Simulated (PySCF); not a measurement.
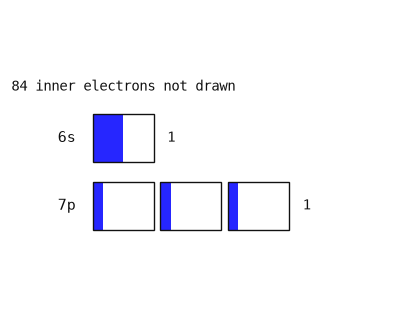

The outer shells of the nominal configuration: a box for each of the 2l + 1 orbitals, shaded by the share of the shell that is filled, with the electron count at the right.

# Rn: atomic calculation

- system: Rn, configuration 1s2 2s2 2p6 3s2 3p6 3d10 4s2 4p6 4d10 4f14 5s2 5p6 5d10 6s1 6p6 7p1, multiplicity 3.
- method: unrestricted HF, aug-cc-pVTZ-PP with ECP60, scalar-relativistic core potential (PySCF)

### The program's output (extracts)
```
damping factor = 0
level_shift factor = 0
DIIS = <class 'pyscf.scf.diis.CDIIS'>
diis_start_cycle = 1
diis_space = 10
diis_damp = 0
SCF conv_tol = 1e-09
SCF conv_tol_grad = None
number electrons alpha = 14  beta = 12
cycle= 1 E= -286.569015334268  delta_E= -0.000226  |g|= 0.00257  |ddm|= 0.0195
cycle= 2 E= -286.569021116103  delta_E= -5.78e-06  |g|= 0.00058  |ddm|= 0.00589
cycle= 3 E= -286.569021443084  delta_E= -3.27e-07  |g|= 9.45e-05  |ddm|= 0.00243
cycle= 4 E= -286.569021452745  delta_E= -9.66e-09  |g|= 1.72e-05  |ddm|= 0.0005
cycle= 5 E= -286.569021453003  delta_E= -2.58e-10  |g|= 4.42e-06  |ddm|= 4.48e-05
converged SCF energy = -286.569021453003  <S^2> = 2.0146414  2S+1 = 3.0097451
```

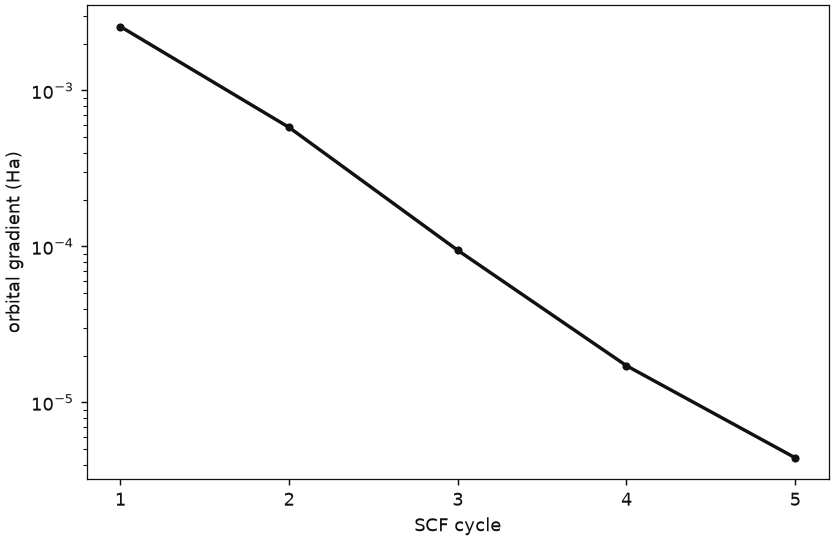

Convergence: orbital gradient against the SCF cycle. The residual falls at every step. It goes from 0.0026 to 4.4×10⁻⁶ in 5 steps.

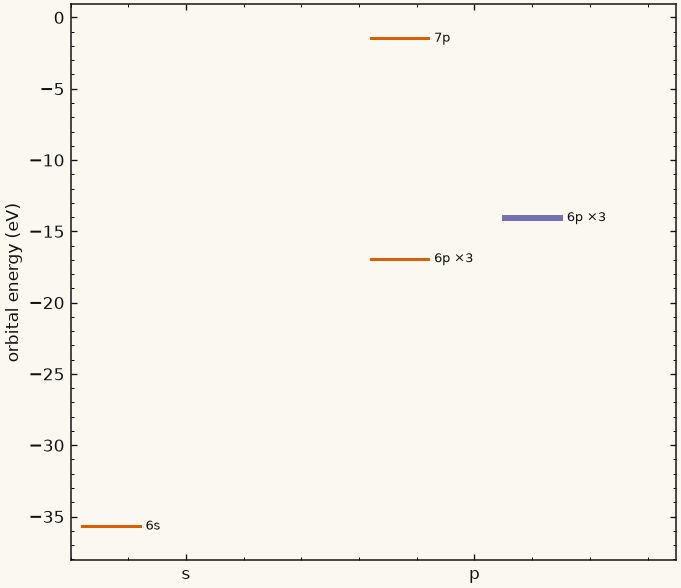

Orbital energies of the mean field, from the top down to −35.7 eV, by angular momentum, α spin at the left of each column and β at the right; ×n counts the orbitals under one label. Empty levels that the record names by l alone aren't drawn. The highest filled orbital is 7p α at −1.48 eV, the lowest empty one s β at −22.1 eV.

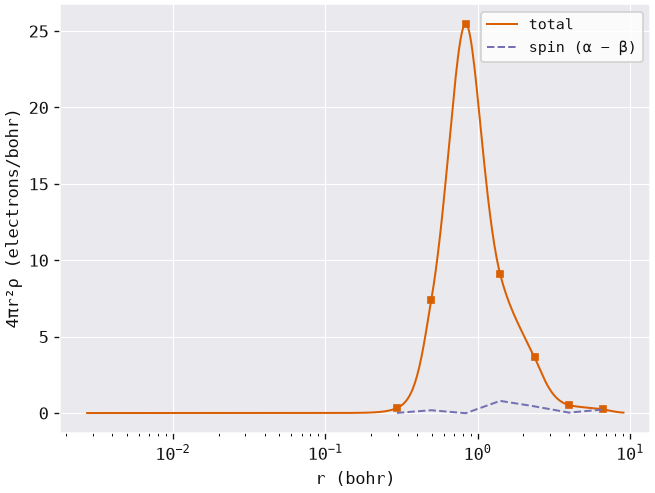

Spherically averaged radial density 4πr²ρ of the mean field (valence electrons alone, under a core potential) and its spin part; markers are the stored points, which are sparse, and the line is a monotone interpolation between them. The largest stored value is 25.5 electrons/bohr at r = 0.84 bohr. Root-mean-square radii of the shells: 5s 0.830, 5p 0.931, 5d 1.15, 6s 1.97, 6p 2.50, 7p 6.23 bohr.

### The input
```python
from pyscf import gto, scf, dft, mp, cc
mol = gto.M(atom="Rn 0 0 0", charge=0, spin=2, symmetry="D2h",
            basis="aug-cc-pVTZ-PP",
            ecp="aug-cc-pVTZ-PP")
mf = scf.UHF(mol)
mf.irrep_nelec = {'Ag': (4, 3), 'B1g': (1, 1), 'B2g': (1, 1), 'B3g': (1, 1), 'B1u': (2, 2), 'B2u': (3, 2), 'B3u': (2, 2)}
mf.kernel()
```

The script is an equivalent of what the driver set up; the driver started from orbitals of its own, so the log can be shorter than this script's would be, and it computed the properties (radii, ⟨L²⟩, response) afterwards. It held the occupations shell by shell, which the script's counts by irreducible representation don't always enforce.

### Results in brief

| quantity | value |
| --- | --- |
| outcome | converged |
| total energy (valence electrons, under a core potential) | −286.569021 hartree |
| ⟨S²⟩ | 2.015 |
| ⟨L²⟩ | 2.00 |
| SCF iterations | 5 |
| hardware | 1 CPU thread, shared host |
| CPU time | 0.69 s (integrals apart) |

### Notes

The driver held the occupations shell by shell, and empty s levels lie below the filled 6p. This is not the ground configuration of the species.
